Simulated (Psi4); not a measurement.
# GaHClO: frequency calculation

GaHClO, multiplicity 2, SMILES [O][GaH][Cl], computed with PBE/def2-SVP, UKS (Psi4 1.11).

The geometry was optimised with PBE/def2-SVP.

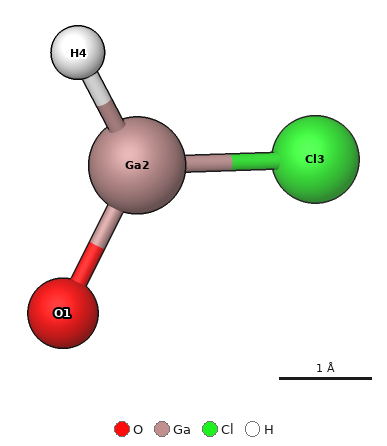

Fig. 1: The input geometry (ball-and-stick view, seen at a tilt; atoms are numbered from 1 in the order of the input). Sticks mark near contacts.

**Results in brief**

- outcome: converged
- total energy: −2459.855055 hartree
- basis functions: 69
- ⟨S²⟩: 0.754
- dipole moment: 1.78 D
- hardware: 1 thread of AMD EPYC (Zen 5), 32 GiB of memory available, shared host
- wall time: 93 s
- peak memory: 0.74 GiB

**Input (run_ase.py)**
```python
import numpy as np
from ase.calculators.psi4 import Psi4
from ase.io import read
from ase.vibrations import Vibrations

mol = read('clgaho.xyz')
calc = Psi4(atoms=mol, method='pbe', basis='def2-SVP', memory='1600MB', num_threads=1, charge=0, multiplicity=2, label='psi4-calc', reference='uks')
mol.calc = calc

vib = Vibrations(mol, delta=0.02)
vib.run()
vib.summary()
```

**File clgaho.xyz**
```
4
ClGaHO
O     -1.770930    -0.120108    -0.152470
Ga     0.012945     0.128987    -0.040287
Cl     1.083315    -1.539714     0.814392
H      0.711520     1.441729    -0.508167
```

Launch command:
```bash
python run_ase.py
```

**Output**
```
gradient() will perform analytic gradient computation.

   => Loading Basis Set <=

    Name: DEF2-SVP
    Role: ORBITAL
    Keyword: BASIS

         ---------------------------------------------------------
                                   SCF
                              UKS Reference
                        1 Threads,   1525 MiB Core
         ---------------------------------------------------------

  ==> Geometry <==

    Molecular point group: c1
    Full point group: C1

    Geometry (in Angstrom), charge = 0, multiplicity = 2:

       Center              X                  Y                   Z               Mass
    ------------   -----------------  -----------------  -----------------  -----------------
         O           -1.863287315698     0.255580176024    -0.340818648061    15.994914619570
         GA          -0.079412315698     0.504675176024    -0.228635648061    68.925573500000
         CL           0.990957684302    -1.164025823976     0.626043351939    34.968852682000
         H            0.619162684302     1.817417176024    -0.676515648061     1.007825032230

  Running in c1 symmetry.

  Rotational constants: A =      0.54507  B =      0.11336  C =      0.09385 [cm^-1]
  Rotational constants: A =  16340.84693  B =   3398.57354  C =   2813.46198 [MHz]
  Nuclear repulsion =  238.245343175593632

  Charge       = 0
  Multiplicity = 2
  Electrons    = 57
  Nalpha       = 29
  Nbeta        = 28

  ==> Algorithm <==

  SCF Algorithm Type is DF.
  DIIS enabled.
  MOM disabled.
  Fractional occupation disabled.
  Guess Type is SAD.
  Energy threshold   = 1.00e-08
  Density threshold  = 1.00e-08
  Integral threshold = 1.00e-12

  ==> Primary Basis <==

  Basis Set: DEF2-SVP
    Blend: DEF2-SVP
    Number of shells: 29
    Number of basis functions: 69
    Number of Cartesian functions: 74
    Spherical Harmonics?: true
    Max angular momentum: 2

  ==> DFT Potential <==

   => LibXC <=

    Version 7.1.2

   => Composite Functional: PBE <=

    PBE GGA Exchange-Correlation Functional

    Deriv               =              1
    GGA                 =           TRUE
    Meta                =          FALSE

    Exchange Hybrid     =          FALSE
    MP2 Hybrid          =          FALSE

   => Exchange Functionals <=

    1.0000     XC_GGA_X_PBE

   => Correlation Functionals <=

    1.0000     XC_GGA_C_PBE

   => LibXC Density Thresholds  <==

    XC_GGA_C_PBE:  1.00E-12
    XC_GGA_X_PBE:  1.00E-15

   => Molecular Quadrature <=

    Radial Scheme          =       TREUTLER
    Pruning Scheme         =           NONE
    Nuclear Scheme         =       TREUTLER

    Blocking Scheme        =         OCTREE
    BS radius alpha        =              1
    Pruning alpha          =              1
    Radial Points          =             75
    Spherical Points       =            302
    Total Points           =          86624
    Total Blocks           =            734
    Max Points             =            256
    Max Functions          =             68
    Weights Tolerance      =       1.00E-15

   => Loading Basis Set <=

    Name: (DEF2-SVP AUX)
    Role: JKFIT
    Keyword: DF_BASIS_SCF

  ==> Integral Setup <==

  DFHelper Memory: AOs need 0.020 GiB; user supplied 0.991 GiB.
  SCF_SUBTYPE=INCORE selected. In-core MEM_DF algorithm will be used.
  Using in-core AOs.

  ==> MemDFJK: Density-Fitted J/K Matrices <==

    J tasked:                   Yes
    K tasked:                    No
    wK tasked:                   No
    Memory [MiB]:              1014
    Algorithm:                 Core
    Schwarz Cutoff:           1E-12
    Mask sparsity (%):       3.0246
    Fitting Condition:        1E-10

   => Auxiliary Basis Set <=

  Basis Set: (DEF2-SVP AUX)
    Blend: DEF2-UNIVERSAL-JKFIT
    Number of shells: 129
    Number of basis functions: 489
    Number of Cartesian functions: 639
    Spherical Harmonics?: true
    Max angular momentum: 5

  Cached 100.0% of DFT collocation blocks in 0.127 [GiB].

  Minimum eigenvalue in the overlap matrix is 2.8753437657E-02.
  Reciprocal condition number of the overlap matrix is 8.5023323829E-03.
    Using symmetric orthogonalization.

  ==> Pre-Iterations <==

  SCF Guess: Superposition of Atomic Densities via on-the-fly atomic UHF (no occupation information).

   -------------------------
    Irrep   Nso     Nmo
   -------------------------
     A         69      69
   -------------------------
    Total      69      69
   -------------------------

  ==> Iterations <==

                           Total Energy        Delta E     RMS |[F,P]|

   @DF-UKS iter SAD: -2456.52283951591653   -2.45652e+03   0.00000e+00
   @DF-UKS iter   1: -2457.38572706516152   -8.62888e-01   3.96545e-02 ADIIS/DIIS
   @DF-UKS iter   2: -2405.28694652072272    5.20988e+01   1.41613e-01 ADIIS
   @DF-UKS iter   3: -2454.47430668462903   -4.91874e+01   5.46518e-02 ADIIS/DIIS
   @DF-UKS iter   4: -2458.02968266030939   -3.55538e+00   3.03126e-02 ADIIS/DIIS
   @DF-UKS iter   5: -2459.49805174739004   -1.46837e+00   1.23137e-02 ADIIS/DIIS
   @DF-UKS iter   6: -2459.82459171467372   -3.26540e-01   3.29833e-03 ADIIS/DIIS
   @DF-UKS iter   7: -2459.83746905708995   -1.28773e-02   2.40221e-03 ADIIS/DIIS
   @DF-UKS iter   8: -2459.85448270223333   -1.70136e-02   4.01980e-04 ADIIS/DIIS
   @DF-UKS iter   9: -2459.85500263924860   -5.19937e-04   9.65607e-05 DIIS
   @DF-UKS iter  10: -2459.85503226379205   -2.96245e-05   2.51091e-05 DIIS
   @DF-UKS iter  11: -2459.85503512319065   -2.85940e-06   6.10855e-06 DIIS
   @DF-UKS iter  12: -2459.85503528994604   -1.66755e-07   2.90925e-06 DIIS
   @DF-UKS iter  13: -2459.85503531654012   -2.65941e-08   4.72793e-07 DIIS
   @DF-UKS iter  14: -2459.85503531727954   -7.39419e-10   1.42402e-07 DIIS
   @DF-UKS iter  15: -2459.85503531735094   -7.13953e-11   4.35134e-08 DIIS
   @DF-UKS iter  16: -2459.85503531736731   -1.63709e-11   2.62790e-08 DIIS
   @DF-UKS iter  17: -2459.85503531738277   -1.54614e-11   1.42289e-08 DIIS
   @DF-UKS iter  18: -2459.85503531738550   -2.72848e-12   9.08186e-09 DIIS
  Energy and wave function converged.

  ==> Post-Iterations <==

   Electrons on quadrature grid:
      Nalpha   =   28.9999914624 ; deviation = -8.538e-06
      Nbeta    =   27.9999946227 ; deviation = -5.377e-06
      Ntotal   =   56.9999860851 ; deviation = -1.391e-05

   @Spin Contamination Metric:   3.960136081E-03
   @S^2 Expected:                7.500000000E-01
   @S^2 Observed:                7.539601361E-01
   @S   Expected:                5.000000000E-01
   @S   Observed:                5.000000000E-01

    Orbital Energies [Eh]
    ---------------------

    Alpha Occupied:

       1A   -370.944729     2A   -100.641308     3A    -45.364096
       4A    -40.221352     5A    -40.218462     6A    -40.217469
       7A    -18.817280     8A     -9.176333     9A     -7.004924
      10A     -6.997943    11A     -6.997034    12A     -5.314868
      13A     -3.647761    14A     -3.640918    15A     -3.637901
      16A     -0.876856    17A     -0.791111    18A     -0.777661
      19A     -0.777009    20A     -0.775199    21A     -0.759377
      22A     -0.724919    23A     -0.426434    24A     -0.362496
      25A     -0.327387    26A     -0.315651    27A     -0.302358
      28A     -0.282118    29A     -0.280617

    Alpha Virtual:

      30A     -0.075543    31A     -0.059483    32A      0.014587
      33A      0.073026    34A      0.096689    35A      0.195052
      36A      0.218639    37A      0.247397    38A      0.292970
      39A      0.345723    40A      0.383064    41A      0.400071
      42A      0.476324    43A      0.579443    44A      0.648121
      45A      0.718830    46A      0.727504    47A      0.752861
      48A      0.780934    49A      0.827786    50A      0.869501
      51A      0.908658    52A      0.941848    53A      0.953924
      54A      1.064904    55A      1.163209    56A      1.253553
      57A      1.467336    58A      1.550125    59A      1.686742
      60A      1.887650    61A      1.928053    62A      1.950423
      63A      2.031288    64A      2.308457    65A      2.477147
      66A      2.486597    67A      2.565434    68A      2.567832
      69A      2.959919

    Beta Occupied:

       1A   -370.944812     2A   -100.641055     3A    -45.363739
       4A    -40.221296     5A    -40.218141     6A    -40.217166
       7A    -18.795086     8A     -9.176095     9A     -7.004292
      10A     -6.997806    11A     -6.996803    12A     -5.314433
      13A     -3.647692    14A     -3.640389    15A     -3.637322
      16A     -0.833935    17A     -0.790503    18A     -0.777692
      19A     -0.776193    20A     -0.775187    21A     -0.747339
      22A     -0.721578    23A     -0.421646    24A     -0.334540
      25A     -0.312070    26A     -0.297661    27A     -0.276212
      28A     -0.263992

    Beta Virtual:

      29A     -0.226037    30A     -0.074462    31A     -0.054640
      32A      0.020627    33A      0.073899    34A      0.107031
      35A      0.196258    36A      0.217325    37A      0.251090
      38A      0.292123    39A      0.345809    40A      0.384939
      41A      0.401593    42A      0.481784    43A      0.582480
      44A      0.652468    45A      0.719712    46A      0.728316
      47A      0.754459    48A      0.790786    49A      0.832481
      50A      0.908141    51A      0.910269    52A      0.959275
      53A      0.969066    54A      1.102732    55A      1.171346
      56A      1.281700    57A      1.471469    58A      1.555759
      59A      1.690524    60A      1.891075    61A      1.927291
      62A      1.949416    63A      2.031686    64A      2.309748
      65A      2.553170    66A      2.576245    67A      2.581586
      68A      2.639479    69A      2.994258

    Final Occupation by Irrep:
              A
    DOCC [    28 ]
    SOCC [     1 ]
    NA   [    29 ]
    NB   [    28 ]

  @DF-UKS Final Energy: -2459.85503531738550

   => Energetics <=

    Nuclear Repulsion Energy =            238.2453431755936322
    One-Electron Energy =               -3897.0151728893115433
    Two-Electron Energy =                1310.5387137524057835
    DFT Exchange-Correlation Energy =    -111.6239193560733298
    Empirical Dispersion Energy =           0.0000000000000000
    VV10 Nonlocal Energy =                  0.0000000000000000
    Total Energy =                      -2459.8550353173855001

  UHF NO Occupations:
  HONO-2 :   27  A 1.9994173
  HONO-1 :   28  A 1.9990894
  HONO-0 :   29  A 1.0000000
  LUNO+0 :   30  A 0.0009106
  LUNO+1 :   31  A 0.0005827
  LUNO+2 :   32  A 0.0002902
  LUNO+3 :   33  A 0.0001900

Computation Completed

Properties will be evaluated at   0.000000,   0.000000,   0.000000 [a0]

Properties computed using the SCF density matrix

 Multipole Moments:

 ------------------------------------------------------------------------------------
     Multipole            Electronic (a.u.)      Nuclear  (a.u.)        Total (a.u.)
 ------------------------------------------------------------------------------------

 L = 1.  Multiply by 2.5417464519 to convert [e a0] to [Debye]
 Dipole X            :          0.2134708            0.1839894            0.3974603
 Dipole Y            :          1.0762559           -0.5318634            0.5443925
 Dipole Z            :         -0.4837473            0.2871761           -0.1965711
 Magnitude           :                                                    0.7021240

 ------------------------------------------------------------------------------------

	total time  =          3 seconds =       0.05 minutes

         ------------------------------------------------------------
                                   SCF GRAD
         ------------------------------------------------------------

  ==> Geometry <==

    Molecular point group: c1
    Full point group: C1

    Geometry (in Angstrom), charge = 0, multiplicity = 2:

       Center              X                  Y                   Z               Mass
    ------------   -----------------  -----------------  -----------------  -----------------
         O           -1.863287315698     0.255580176024    -0.340818648061    15.994914619570
         GA          -0.079412315698     0.504675176024    -0.228635648061    68.925573500000
         CL           0.990957684302    -1.164025823976     0.626043351939    34.968852682000
         H            0.619162684302     1.817417176024    -0.676515648061     1.007825032230

  Nuclear repulsion =  238.245343175593632

  ==> Basis Set <==

  Basis Set: DEF2-SVP
    Blend: DEF2-SVP
    Number of shells: 29
    Number of basis functions: 69
    Number of Cartesian functions: 74
    Spherical Harmonics?: true
    Max angular momentum: 2

  ==> DFJKGrad: Density-Fitted SCF Gradients <==

    Gradient:                    1
    J tasked:                  Yes
    K tasked:                   No
    wK tasked:                  No
    Integrals threads:           1
    Memory [MiB]:             1144
    Schwarz Cutoff:          1E-12
    Fitting Condition:       1E-10

   => Auxiliary Basis Set <=

  Basis Set: (DEF2-SVP AUX)
    Blend: DEF2-UNIVERSAL-JKFIT
    Number of shells: 129
    Number of basis functions: 489
    Number of Cartesian functions: 639
    Spherical Harmonics?: true
    Max angular momentum: 5

  ==> DFT Potential <==

   => LibXC <=

    Version 7.1.2

   => Composite Functional: PBE <=

    PBE GGA Exchange-Correlation Functional

    Deriv               =              1
    GGA                 =           TRUE
    Meta                =          FALSE

    Exchange Hybrid     =          FALSE
    MP2 Hybrid          =          FALSE

   => Exchange Functionals <=

    1.0000     XC_GGA_X_PBE

   => Correlation Functionals <=

    1.0000     XC_GGA_C_PBE

   => LibXC Density Thresholds  <==

    XC_GGA_C_PBE:  1.00E-12
    XC_GGA_X_PBE:  1.00E-15

   => Molecular Quadrature <=

    Radial Scheme          =       TREUTLER
    Pruning Scheme         =           NONE
    Nuclear Scheme         =       TREUTLER

    Blocking Scheme        =         OCTREE
    BS radius alpha        =              1
    Pruning alpha          =              1
    Radial Points          =             75
    Spherical Points       =            302
    Total Points           =          86624
    Total Blocks           =            734
    Max Points             =            256
    Max Functions          =             68
    Weights Tolerance      =       1.00E-15

  -Total Gradient:
     Atom            X                  Y                   Z
    ------   -----------------  -----------------  -----------------
       1       -0.000356158189     0.000755914090    -0.000067582138
       2        0.000737726919     0.000745140879    -0.001129591250
       3        0.000618473195    -0.000080980886     0.000372235806
       4       -0.000858783137    -0.001461051819     0.000867292539

	total time  =          1 seconds =       0.02 minutes
```

**Standard output**
```
---------------------
  #    meV     cm^-1
---------------------
  0    2.5i     20.5i
  1    1.3i     10.7i
  2    0.4i      3.4i
  3    0.1i      1.0i
  4    1.1       8.5
  5    1.8      14.4
  6   12.8     103.6
  7   50.5     407.6
  8   51.3     414.1
  9   65.0     524.1
 10   81.2     654.6
 11  244.8    1974.6
---------------------
Zero-point energy: 0.254 eV
```
